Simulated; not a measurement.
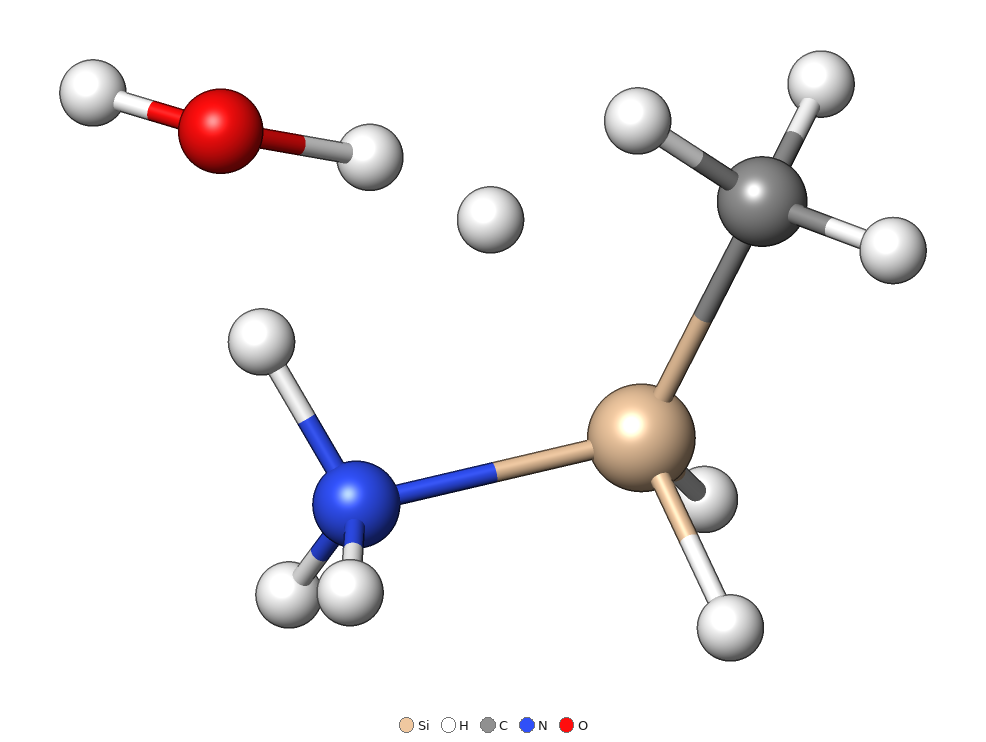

Sticks follow a distance rule. Harmonic vibrations computed with RKS PBE0-D4/def2-TZVP at a stationary point of the same level.

### How many imaginary frequencies does it have?

A first-order saddle point: one imaginary frequency, 1242i cm⁻¹.

### How many vibrational modes are there, and where do they lie?

39 modes: 1242i, 78, 117, 149, 290, 356, 475, 541, 555, 563, 601, 629, 719, 743, 792, 864, 906, 916, 968, 1012, 1052, 1264, 1276, 1445, 1449, 1454, 1525, 1610, 1671, 1755, 1928, 2037, 2214, 3051, 3135, 3150, 3511, 3591, 3888 cm⁻¹.

The PBE0-D4/def2-TZVP vibrational analysis behind this (15 atoms in its input) took 1.8 min of wall time on 8 threads of Arm Neoverse V1. The host was shared, and the program was a development build.
